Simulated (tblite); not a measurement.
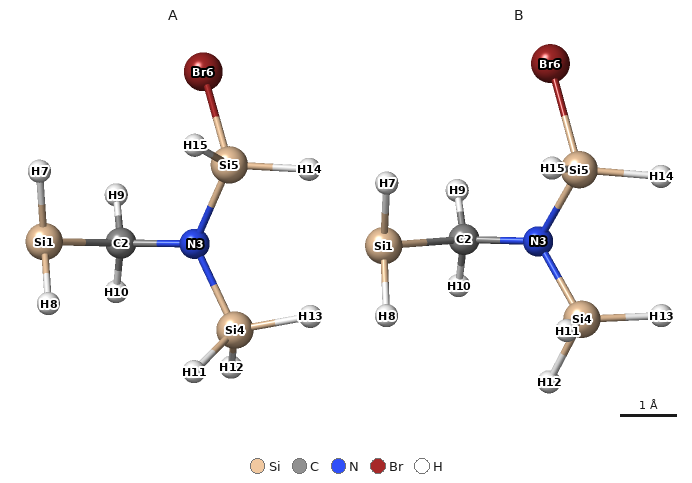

Two geometries of CH$_{9}$BrNSi$_{3}$ (multiplicity 2), drawn at one scale. One is the start of a relaxation, the other its converged end. A ball-and-stick model, seen face on.

Level of theory: tblite, GFN2-xTB geometry optimisation, gas phase. 

**Which geometry has the lower energy?**

Structure A is the relaxed one. The largest move after the best rigid fit is that of H11, 1.07 Å. Largest moves by element: H 1.07 Å, Br 0.39 Å, Si 0.29 Å, C 0.18 Å, N 0.15 Å. Among the contacts that change: Si4–Si5 2.730 → 3.036 Å, Si5–H14 1.490 → 1.449 Å, N3–Si4 1.701 → 1.738 Å, Si1–H7 1.493 → 1.461 Å. Bond angles that change, for instance: Si4–N3–Si5 105.9° → 122.9°, C2–N3–Si4 124.9° → 116.3°, C2–N3–Si5 125.5° → 119.8°. Among other motions, groups turn about N3–Si4 by about 35°. The energy falls by 28.6 kJ/mol in 81 geometry steps. The run took 1.1 s on 1 thread of Arm Neoverse N1 (shared host).
